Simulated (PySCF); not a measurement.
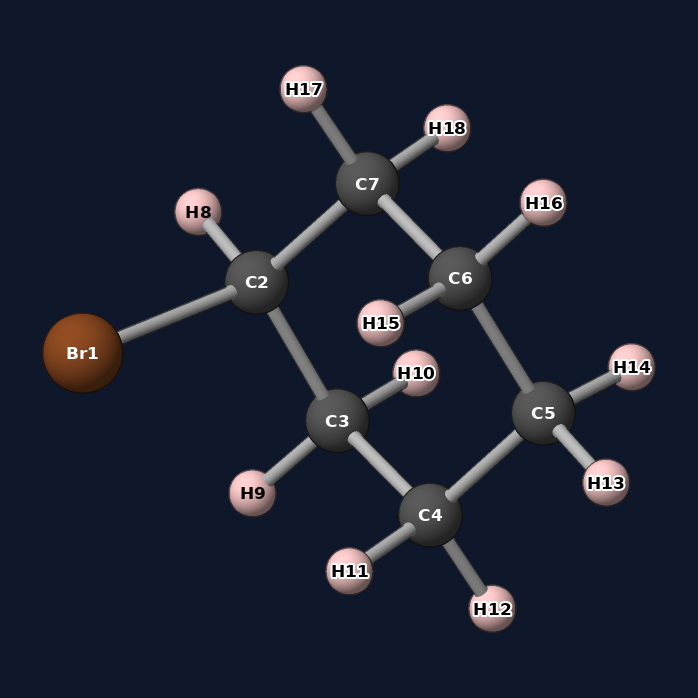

The questions are on isotropic NMR shieldings of the H atoms. The geometry was computed by an optimisation with PBE0-D3(BJ)/def2-SVP. No frequency run is at hand to confirm it as a minimum. Level of theory: GIAO PBE0/pcSseg-0 NMR shielding, non-relativistic, gas phase (PySCF 2.14.0).

List the isotropic NMR shieldings of the H atoms.

| atom | σ (ppm) |
| --- | --- |
| H8 | 29.02 |
| H9 | 31.21 |
| H10 | 31.35 |
| H11 | 31.01 |
| H12 | 31.68 |
| H13 | 31.39 |
| H14 | 31.84 |
| H15 | 31.01 |
| H16 | 31.68 |
| H17 | 31.21 |
| H18 | 31.35 |

Time and hardware: the PBE0/pcSseg-0 NMR shielding run behind this (18 atoms in its input) took 14 s on one thread (processor not recorded).
